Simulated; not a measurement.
# CsPbCl3 (model cell, started as cubic perovskite with Pb in the octahedra): a soft mode frozen in

Which phase does CsPbCl3 (model cell, started as cubic perovskite with Pb in the octahedra) fall into along its unstable mode, and how much energy does it gain?

Method: DFT LDA, scalar-relativistic, plane waves, PAW; PAW set soft_1.

### 1. Set-up

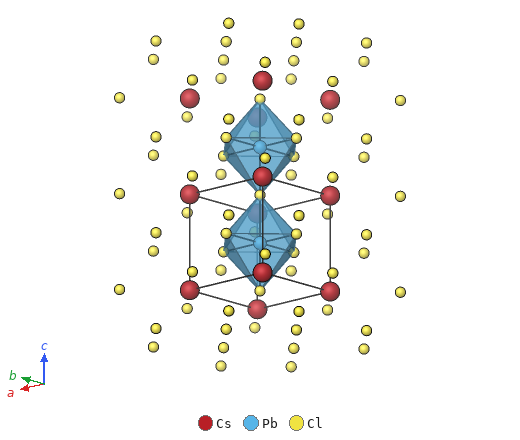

The starting structure, seen from a free direction (caesium red, lead blue, chlorine yellow). 1×1×2 cells are drawn. Some periodic images of atoms are drawn too.

### 2. The dispersion

The cell comes from relaxations at this level that are not shown. Stability and thermal properties need the whole zone. Linear response on a 2×2×2 q mesh gives force constants as far as a supercell of that size would, and the tensors from the zone-centre run are typed in so that the long-range dipole term is interpolated apart.

Input file input.yaml:

```yaml
crystal:
  lattice:
    - [5.5203976441, 0.0, 0.0]
    - [0.0, 5.5203976441, 0.0]
    - [0.0, 0.0, 5.5203976441]
  atoms:
    - { symbol: Cs, position: [0.0, 0.0, 0.0] }
    - { symbol: Pb, position: [0.5, 0.5, 0.5] }
    - { symbol: Cl, position: [0.5, 0.5, 0.0] }
    - { symbol: Cl, position: [0.5, 0.0, 0.5] }
    - { symbol: Cl, position: [0.0, 0.5, 0.5] }
kpoints:
  mp_grid: { grid: [10, 10, 10] }
hamiltonian:
  xc: lda
  pseudopotentials: { kind: paw, paw: { folder: soft_1 }, xc_functional: pbe }
scf:
  occupations: { method: fixed }
output:
  eigenvalues: true
phonons:
  method: dfpt
  qmesh: [2, 2, 2]
  temperatures: { t_max: 1000, t_step: 50 }
  qpath:
    path:
      - [[0.0, 0.0, 0.0], [0.0, 0.5, 0.0], [0.5, 0.5, 0.0], [0.0, 0.0, 0.0], [0.5, 0.5, 0.5], [0.0, 0.5, 0.0]]
      - [[0.5, 0.5, 0.5], [0.5, 0.5, 0.0]]
    npoints: 10
  non_analytic_term:
    high_frequency_dielectric_tensor: [[4.3736, 0.0, 0.0], [0.0, 4.3736, 0.0], [0.0, 0.0, 4.3736]]
    born_effective_charges:
      - { species: Cs, tensor: [[1.3254, 0.0, 0.0], [0.0, 1.3254, 0.0], [0.0, 0.0, 1.3254]] }
      - { species: Pb, tensor: [[4.0189, 0.0, 0.0], [0.0, 4.0189, 0.0], [0.0, 0.0, 4.0189]] }
      - { species: Cl, tensor: [[-0.7096, 0.0, 0.0], [0.0, -0.7096, 0.0], [0.0, 0.0, -3.925]] }
      - { species: Cl, tensor: [[-0.7096, 0.0, 0.0], [0.0, -3.925, 0.0], [0.0, 0.0, -0.7096]] }
      - { species: Cl, tensor: [[-3.925, 0.0, 0.0], [0.0, -0.7096, 0.0], [0.0, 0.0, -0.7096]] }
    source: "zone-centre run at this cell"
```

Command:

```bash
> dft run input.yaml --threads 4 --pin off --max-ram 16384MiB --backend cpu --events-out ev --progress --plain --runs-dir out
```

Numbers of over 12 decimals in the logs are rounded to 6 here.

Log:

```text
Engine: dft, x86_64-unknown-linux-gnu
Pseudopotentials: kind: paw
Pseudopotential: Cs, paw, valence charge 9, recommended cutoff 420 eV (normal), soft_1/Cs.paw
Pseudopotential: Pb, paw, valence charge 14, recommended cutoff 420 eV (normal), soft_1/Pb.paw
Pseudopotential: Cl, paw, valence charge 7, recommended cutoff 420 eV (normal), soft_1/Cl.paw
Functional definition: SPW92
  exchange = slater_x
  correlation = pw_c
Crystal: 5 atoms, lattice volume = 168.233 Å³
Basis set: ecut = 420 eV, 3287 PW (Γ), exchange–correlation on 80×80×80 points (8 copies of the dense FFT grid, shifted against one another)
Bands: 27, of which v1, the nominal top of the filled ones, is band 22 counted from 1 (21 counted from 0)
Symmetry: 48 space group operations
k-points: 56 of 1000
Non-local potential: Cs, projectors of the file, l = 0: 3, l = 1: 2, l = 2: 2, l = 3: 2
Non-local potential: Pb, projectors of the file, l = 0: 2, l = 1: 2, l = 2: 2, l = 3: 1
Non-local potential: Cl, projectors of the file, l = 0: 2, l = 1: 2, l = 2: 1
PAW form: soft (Blöchl's): semilocal exchange-correlation on the pseudo side does not see the compensation charge
PAW frozen core: Cs, regenerated for the run's functional, and the local potential with it (the file was generated under x = pbe(κ = 0.804, μ = 0.219515), c = pbe(β = 0.066725))
PAW frozen core: Pb, regenerated for the run's functional, and the local potential with it (the file was generated under x = pbe(κ = 0.804, μ = 0.219515), c = pbe(β = 0.066725))
PAW frozen core: Cl, regenerated for the run's functional, and the local potential with it (the file was generated under x = pbe(κ = 0.804, μ = 0.219515), c = pbe(β = 0.066725))
PAW one-centre angular grid: Cs, 194 points (default); XC on 64 Gauss nodes
PAW one-centre angular grid: Pb, 590 points (default); XC on 64 Gauss nodes
PAW one-centre angular grid: Cl, 110 points (default); XC on 64 Gauss nodes
Initial density: superposition of atomic densities (chi_scale 0.1, normalization cell, long waves kept (reshape's long-wave potential 0.00 eV rms))
Initial wavefunctions: pseudopotential atomic-orbital guess
Functional: x = slater, c = lda
SCF iter   1: F=—  HF=-20249.820572 eV  |F-HF|=—  |Δ(HF+E_count)|=         —  Δρ=2.44e-2  dr2=2.26e0  ethr=3.10e-3  ⟨swp⟩=5.0  Hψ=6399  notcnv=0  defer=93
preconditioner: auto → Resta (q_TF=auto, 2.182 Å⁻¹)  ε∞=3.1  [insulator: Δε(μ)=1.201 eV  Ē_g=12.676 eV  n_scr=26 (ndim 8)  ℏωp=18.6 eV  f_vac=0.010  ε∞_Penn≈3.1]
SCF iter   2: F=—  HF=-20249.035904 eV  |F-HF|=—  |Δ(HF+E_count)|=   7.85e-1  Δρ=1.08e-2  dr2=6.54e-1  ethr=3.10e-3  ⟨swp⟩=3.4  Hψ=3331  notcnv=0  defer=118
SCF iter   3: F=—  HF=-20248.704520 eV  |F-HF|=—  |Δ(HF+E_count)|=   3.31e-1  Δρ=3.25e-3  dr2=5.75e-2  ethr=1.49e-3  ⟨swp⟩=3.5  Hψ=3145  notcnv=0  defer=153
SCF iter   4: F=—  HF=-20248.676934 eV  |F-HF|=—  |Δ(HF+E_count)|=   2.76e-2  Δρ=1.13e-3  dr2=3.31e-3  ethr=1.31e-4  ⟨swp⟩=3.6  Hψ=2865  notcnv=0  defer=154
SCF iter   5: F=—  HF=-20248.676556 eV  |F-HF|=—  |Δ(HF+E_count)|=   3.78e-4  Δρ=1.81e-4  dr2=6.03e-5  ethr=7.53e-6  ⟨swp⟩=3.0  Hψ=2395  notcnv=0  defer=164
SCF iter   6: F=—  HF=-20248.676593 eV  |F-HF|=—  |Δ(HF+E_count)|=   3.79e-5  Δρ=2.11e-5  dr2=6.71e-7  ethr=1.37e-7  ⟨swp⟩=2.0  Hψ=2214  notcnv=0  defer=162
SCF iter   7: F=—  HF=-20248.676598 eV  |F-HF|=—  |Δ(HF+E_count)|=   4.87e-6  Δρ=4.47e-6  dr2=2.31e-8  ethr=1.52e-9  ⟨swp⟩=2.1  Hψ=2691  notcnv=0  defer=147
SCF iter   8: F=—  HF=-20248.676598 eV  |F-HF|=—  |Δ(HF+E_count)|=   1.11e-9  Δρ=1.08e-6  dr2=1.69e-9  ethr=5.24e-11  ⟨swp⟩=2.0  Hψ=2587  notcnv=0  defer=147
SCF iter   9: F=—  HF=-20248.676598 eV  |F-HF|=—  |Δ(HF+E_count)|=  5.28e-10  Δρ=2.02e-7  dr2=1.02e-10  ethr=3.84e-12  ⟨swp⟩=2.0  Hψ=2632  notcnv=0  defer=147
SCF iter  10: F=-20248.676598 eV  HF=-20248.676598 eV  |F-HF|=0.00e0  |Δ(HF+E_count)|=  1.46e-10  Δρ=4.48e-8  dr2=7.21e-12  ethr=1.00e-12  ⟨swp⟩=15.8  Hψ=11068  notcnv=0
SCF 1 converged in 10 iterations: F = -20248.676598 eV  dr2 = 7.21e-12
  greatest PAW one-centre occupation: 0.983 electrons in one spin orbital (limit 2), on the Pb atom at site 1 (counted from 0), in its partial waves of l = 2
NSCF: frozen V_eff on 56 k-points
NSCF: frozen V_eff on 216 k-points
DFPT response loops at q = (0, 0, 0) (fractional): preconditioner auto → Resta (q_TF=auto, 2.182 Å⁻¹)  ε∞=6.2 (no band partly filled); β = 1.00, the filter's whole step (`scf.mixing.beta` (0.50) is not read by the response loops at its default; to damp them type it under 1.00, their step now; it binds the ground state too); Broyden in place of MSR1
NSCF: frozen V_eff on 432 k-points
DFPT response loops at q = (0, 0, -0.5) (fractional): mixed as the last ones told, above
NSCF: frozen V_eff on 432 k-points
DFPT response loops at q = (0, -0.5, -0.5) (fractional): mixed as the last ones told, above
NSCF: frozen V_eff on 432 k-points
DFPT response loops at q = (-0.5, -0.5, -0.5) (fractional): mixed as the last ones told, above
SCF converged after 10 iterations
Free energy (F): -20248.676598 eV
Harris-Foulkes:  -20248.676598 eV  (|F-HF|=0.00e0)
Internal energy: -20248.676598 eV  (E = F + TS)
E sigma→0 (E₀):  -20248.676598 eV
Fermi energy:    4.514441 eV
--- Per-component energies (eV) ---
  E_band       = -226.626475
  E_kinetic    = 895.019935
  E_local      = -2560.422849  (includes V_loc(G=0)·N_el)
  E_nonlocal   = 433.288682
  E_hartree    = 960.115708
  E_xc         = -702.999852
  E_vxc        = -626.787125  (∫ρ·V_xc dr)
  E_paw        = -16857.766126  (= ΣΔE_a)
  E_vpaw       = -287.956911  (= ΣTr[D̂ρ^β])
  E_aug_tail   = 0.000325  (compensation charges beyond the density's cutoff)
  E_ewald      = -2416.676833
  E_core_change = 0.764411  (= ΣΔE_core)
  E_smearing   = -0.000000  (= −TS)
  E_closure    = 0.000000  (closes the sum)
  Σ components = -20248.676598   (vs F -20248.676598, Δ=0.00e0)
--- Band table (eV; the first three rows and the last of 56) ---
  k-point 0: bands = [... 18 lower, 1.5588, 1.6961, 1.6961, 1.6961, 7.2688, 8.2230, 8.2230, 9.2104, ... 1 higher]
  k-point 1: bands = [... 18 lower, 1.5479, 1.6837, 1.6837, 1.6928, 7.3772, 8.2979, 8.3036, 9.2468, ... 1 higher]
  k-point 2: bands = [... 18 lower, 1.5200, 1.6505, 1.6505, 1.7304, 7.6719, 8.5157, 8.5271, 9.3532, ... 1 higher]
  k-point 55: bands = [... 18 lower, 2.0438, 2.0438, 2.0438, 4.5144, 6.0530, 6.0530, 6.0530, 9.0629, ... 1 higher]
--- Phonons (Γ-DFPT): 4 representative perturbations + reference (Σ response iterations 13) ---
  ASR residual: 7.065e-5 → 0.000e0 eV/Å²; symmetrization residual: 2.738e-5 eV/Å²
  ASR residual per site (eV/Å²): 1.79e-5 3.73e-7 7.06e-5 7.06e-5 7.06e-5
  Γ frequencies (cm⁻¹): -27.65 -27.65 -27.65 -18.72 -18.72 -18.72 0.00 0.00 0.00 44.08 44.08 44.08 163.53 163.53 163.53
--- Phonons (arbitrary-q DFPT): 4 irreducible q on the 2×2×2 mesh ---
  q = [0.0000, 0.0000, 0.0000] (star 1, of the zone-centre solve; hermiticity 1.65e-5, symmetrization 7.99e-12): -27.65 -27.65 -27.65 -18.72 -18.72 -18.72 -0.00 -0.00 0.00 44.08 44.08 44.08 163.53 163.53 163.53
  q = [0.0000, 0.0000, -0.5000] (star 3, 9 solved perturbations in 1674 linear systems a pass and spin channel, the states on 216 of 1000 k-point pairs; hermiticity 5.90e-6, symmetrization 3.75e-13): -17.58 -17.58 -13.54 -13.54 24.77 35.16 35.16 36.27 36.27 39.69 50.72 114.52 163.87 163.87 266.82
  q = [0.0000, -0.5000, -0.5000] (star 3, 9 solved perturbations in 1674 linear systems a pass and spin channel, the states on 216 of 1000 k-point pairs; hermiticity 5.51e-6, symmetrization 2.07e-12): -55.33 -27.48 -27.48 8.00 30.89 32.93 32.93 43.72 43.72 84.59 107.99 107.99 164.04 244.37 274.51
  q = [-0.5000, -0.5000, -0.5000] (star 1, 4 solved perturbations in 594 linear systems a pass and spin channel, the states on 216 of 1000 k-point pairs; hermiticity 7.72e-7, symmetrization 8.04e-12): -55.78 -55.78 -55.78 -14.88 -14.88 -14.88 78.04 78.04 78.04 105.07 105.07 105.07 244.16 244.16 279.80
  sum rule: each row above includes the acoustic sum rule's correction from the zone centre's row sums; it moved no ω² by more than (0.74 cm⁻¹)²
  mesh force constants: q→R imaginary residual 5.78e-18; ASR residual 7.065e-5 → 0.000e0 eV/Å²; symmetrization residual 5.329e-15 eV/Å²
  interpolated dispersion: 63 rows × 15 modes
  density of states and harmonic sums: on the 12×12×12 q-mesh, interpolated from the force constants of a 2×2×2 supercell (with the dipole–dipole term of supplied tensors)
  largest difference from the sums on the solved wave vectors: F 1.07e-1 eV, S 1.37e-4 and C_V 2.99e-5 eV/K
  zero-point energy: 0.066997 eV/cell   skipped modes (ω ≤ 0): 361, of them read as no rigid motion or as one in doubt: 358 (4.151e0 modes/cell left out, lowest -55.78 cm⁻¹)   left out of the sums: 2.77e-1 of the cell's modes: C_V's classical limit lies that fraction below 3 k_B per atom; for a crystal, a wire or a layer, F and S can be off by more, and a phonons.interpolated_qmesh denser along its periods is the remedy for the sampling
```

Run time: 7.9 min. Hardware: 4 threads of Intel Xeon Platinum 8259CL at 2.50GHz (Skylake/Cascade Lake), shared host; peak memory 2.5 GiB.

Reading the cycles: dr2 is the Hartree energy of the density residual (eV), the measure of convergence; HF is the Harris–Foulkes estimate of the energy, which meets the free energy F at convergence.

This step gave:

```
gap on the k-mesh                                       : 1.539 eV
volume per atom                                         : 33.65 Å³
sum-rule residual before enforcement                    : 7.06e-5 eV/Å²
lowest frequency on the path                            : -55.78 cm⁻¹
point group                                             : m-3m
highest frequency on the path or at a solved wavevector : 279.8 cm⁻¹
highest optical mode at the zone centre (no LO-TO term) : 163.5 cm⁻¹
lowest optical zone-centre mode                         : -27.65 cm⁻¹
lowest mode on the q mesh (acoustic modes at Γ apart)   : -55.78 cm⁻¹
```

Frequencies (cm⁻¹) solved at each irreducible wavevector; negative means imaginary. Frequencies by wavevector, by row:

| q in reciprocal lattice units | star | mode 1 | mode 2 | mode 3 | mode 4 | mode 13 | mode 14 | mode 15 |
| --- | --- | --- | --- | --- | --- | --- | --- | --- |
| 0 0 0 | 1 | -27.6 | -27.6 | -27.6 | -18.7 | 163.5 | 163.5 | 163.5 |
| 0 0 -0.5 | 3 | -17.6 | -17.6 | -13.5 | -13.5 | 163.9 | 163.9 | 266.8 |
| 0 -0.5 -0.5 | 3 | -55.3 | -27.5 | -27.5 | 8 | 164 | 244.4 | 274.5 |
| -0.5 -0.5 -0.5 | 1 | -55.8 | -55.8 | -55.8 | -14.9 | 244.2 | 244.2 | 279.8 |

Interpolated from a 2×2×2 q mesh, with the LO-TO term (at Γ the limit along the path; where Γ stands inside the path, tables give the limit on arrival). The phonon branches at the labelled points (cm⁻¹):

| point | branch 1 | branch 2 | branch 3 | branch 4 | branch 12 | branch 13 | branch 14 | branch 15 |
| --- | --- | --- | --- | --- | --- | --- | --- | --- |
| Γ | -28 | -28 | -19 | -19 | 46 | 164 | 164 | 250 |
| X | -18 | -18 | -14 | -14 | 114 | 164 | 164 | 267 |
| M | -55 | -28 | -28 | 8 | 108 | 164 | 244 | 274 |
| Γ | -28 | -28 | -19 | -19 | 46 | 164 | 164 | 250 |
| R | -56 | -56 | -56 | -15 | 105 | 244 | 244 | 280 |
| X | -18 | -18 | -14 | -14 | 114 | 164 | 164 | 267 |
| jump to R | -56 | -56 | -56 | -15 | 105 | 244 | 244 | 280 |
| M | -55 | -28 | -28 | 8 | 108 | 164 | 244 | 274 |

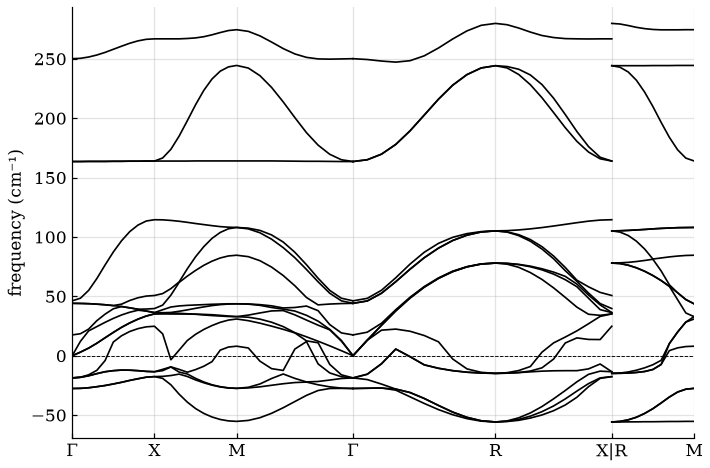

Phonon branches along the path.

Symmetry leaves 4 wavevectors to solve. The lowest mode among them, the acoustic zeros apart, lies at q = (-0.5, -0.5, -0.5) and is imaginary, 55.8i cm⁻¹, so the energy falls along it.

### 3. The mode frozen in, largest atomic shift 0 Å

The mode followed lies at q = (-0.5, -0.5, -0.5) with frequency 55.8i cm⁻¹ and is 3-fold degenerate, the softest among the wavevectors solved. At small amplitude the distorted cell has space group no. 74 by a symmetry search on the positions. The undistorted cell that holds it gives the zero of energy on the same k mesh.

System of this step: CsPbCl3 (model cell, started as cubic perovskite with Pb in the octahedra). The structure is cubic, space group Pm-3m (No. 221). The conventional cell has a = 5.520 Å, b = 5.520 Å, c = 5.520 Å, α = 90.00°, β = 90.00°, γ = 90.00°. Nearest to Cs lie 12 Cl at 3.90 Å. Pb has 6 Cl at 2.76 Å nearest. Nearest to Cl lie 2 Pb at 2.76 Å and 4 Cs at 3.90 Å. Farther neighbours and most contacts between anions are not listed.

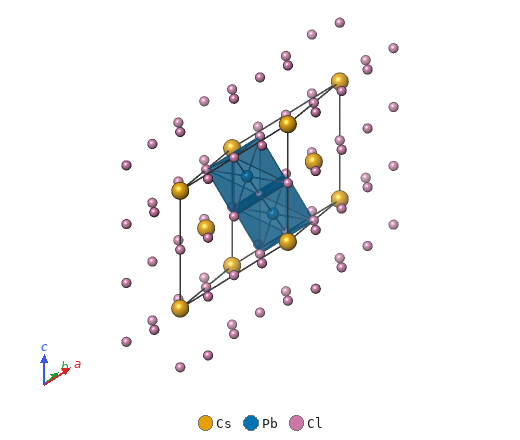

The cell of this step (caesium orange, lead blue, chlorine pink). Some periodic images of atoms are drawn too.

Input file input.yaml:

```yaml
crystal:
  lattice:
    - [5.5203976441, 5.5203976441, 0.0]
    - [5.5203976441, 0.0, 5.5203976441]
    - [5.5203976441, 0.0, -5.5203976441]
  atoms:
    - { symbol: Cs, position: [0.0, 0.0, 0.0] }
    - { symbol: Cs, position: [0.0, 0.5, 0.5] }
    - { symbol: Pb, position: [0.5, 0.25, 0.75] }
    - { symbol: Pb, position: [0.5, 0.75, 0.25] }
    - { symbol: Cl, position: [0.5, 0.0, 0.0] }
    - { symbol: Cl, position: [0.5, 0.5, 0.5] }
    - { symbol: Cl, position: [0.0, 0.5, 0.0] }
    - { symbol: Cl, position: [0.0, 0.0, 0.5] }
    - { symbol: Cl, position: [0.5, 0.0, 0.5] }
    - { symbol: Cl, position: [0.5, 0.5, 0.0] }
kpoints:
  mp_grid: { grid: [8, 8, 8] }
hamiltonian:
  xc: lda
  pseudopotentials: { kind: paw, paw: { folder: soft_1 }, xc_functional: pbe }
scf:
  occupations: { method: gaussian, width: 0.02 }
output:
  forces: true
  stress: true
  eigenvalues: true
```

Log:

```text
[...]
Crystal: 10 atoms, lattice volume = 336.466 Å³
Basis set: ecut = 420 eV, 6615 PW (Γ)
Bands: 54, of which v1, the nominal top of the filled ones, is band 44 counted from 1 (43 counted from 0)
Symmetry: 96 space group operations
[...]
k-points: 29 of 512
[...]
k-point 0: bands = [... 40 lower, 2.0437, 2.0437, 2.0437, 4.5144, 6.0530, 6.0530, 6.0530, 7.2688, ... 5 higher]
  k-point 1: bands = [... 40 lower, 2.0019, 2.0019, 2.0234, 4.1821, 6.2424, 6.2424, 6.3692, 7.3945, ... 5 higher]
  k-point 2: bands = [... 40 lower, 1.9216, 1.9216, 1.9664, 3.5306, 6.7428, 6.7428, 6.9856, 7.7237, ... 5 higher]
  k-point 28: bands = [... 40 lower, 1.8266, 1.8266, 2.9233, 2.9233, 7.0067, 7.0067, 8.3788, 8.3788, ... 5 higher]
[key lines of the parts left out:]
SCF converged after 8 iterations
Free energy (F): -40497.353293 eV
Fermi energy:    5.283564 eV
P = ⅓ Tr σ = -0.0098 GPa (-0.098 kbar)
```

Run time: 11 s. Hardware: 4 threads; peak memory 0.99 GiB.

Numbers from this step:

```yaml
pressure: -0.009807 GPa
energy_from_the_undistorted_cell: 0 meV/atom
```

At this level the gap is 1.54 eV on the k-mesh of the self-consistent run, which can miss the band edges.

### 4. The mode frozen in, largest atomic shift 0.6 Å

The atoms are moved along the unstable eigenvector, the largest shift by 0.6 Å, with the cell fixed.

input.yaml, the sections that differ from step 3:

```yaml
crystal:
  lattice:
    - [5.5203976441, 5.5203976441, 0.0]
    - [5.5203976441, 0.0, 5.5203976441]
    - [5.5203976441, 0.0, -5.5203976441]
  atoms:
    - { symbol: Cs, position: [0.0, 0.0, 0.0] }
    - { symbol: Cs, position: [0.0, 0.5, 0.5] }
    - { symbol: Pb, position: [0.5, 0.25, 0.75] }
    - { symbol: Pb, position: [0.5, 0.75, 0.25] }
    - { symbol: Cl, position: [0.4231461036, 0.0768538964, 0.0768538964] }
    - { symbol: Cl, position: [0.5768538964, 0.4231461036, 0.4231461036] }
    - { symbol: Cl, position: [0.0, 0.5384269482, -0.0384269482] }
    - { symbol: Cl, position: [0.0, -0.0384269482, 0.5384269482] }
    - { symbol: Cl, position: [0.5, -0.0384269482, 0.5384269482] }
    - { symbol: Cl, position: [0.5, 0.5384269482, -0.0384269482] }
# kpoints, hamiltonian, scf, output: as in step 3
```

Log:

```text
[...]
Crystal: 10 atoms, lattice volume = 336.466 Å³
Basis set: ecut = 420 eV, 6615 PW (Γ)
Bands: 54, of which v1, the nominal top of the filled ones, is band 44 counted from 1 (43 counted from 0)
Symmetry: 8 space group operations
[...]
k-points: 95 of 512
[...]
k-point 0: bands = [... 40 lower, 1.8554, 1.9102, 1.9304, 4.0293, 5.9928, 6.0080, 6.0311, 7.4623, ... 4 higher]
  k-point 1: bands = [... 40 lower, 1.8500, 1.8935, 1.9458, 3.7753, 6.1473, 6.1801, 6.2444, 7.5856, ... 4 higher]
  k-point 2: bands = [... 40 lower, 1.8263, 1.8512, 1.9590, 3.2312, 6.5385, 6.5879, 6.7849, 7.9003, ... 4 higher]
  k-point 94: bands = [... 40 lower, 1.7601, 1.7601, 2.7183, 2.7183, 6.7355, 6.7355, 7.9086, 7.9086, ... 4 higher]
[key lines of the parts left out:]
SCF converged after 8 iterations
Free energy (F): -40497.506142 eV
Fermi energy:    5.011004 eV
P = ⅓ Tr σ = -0.5388 GPa (-5.388 kbar)
```

The job ended after 31 s (4 threads; peak memory 1.5 GiB; 2 min of CPU time).

Numbers from this step:

- pressure: -0.5388 GPa
- gap on the k-mesh: 1.963 eV
- energy from the undistorted cell: -15.29 meV/atom

The energy, extrapolated to zero smearing, is -15.29 meV/atom against the undistorted cell.

The run ends at a pressure of -0.54 GPa, with forces up to 0.16 eV/Å.

(Continued in part 2 of 2.)

[Logs are printed without paths, hosts, clocks, repeated set-up lines and the standing remarks that a program may print on its own settings, such as how far it seeks lower states.]

[Hosts, paths, dates, database ids (printed as entryN), source tags and the programs' standing remarks are cut or masked in the printed files.]
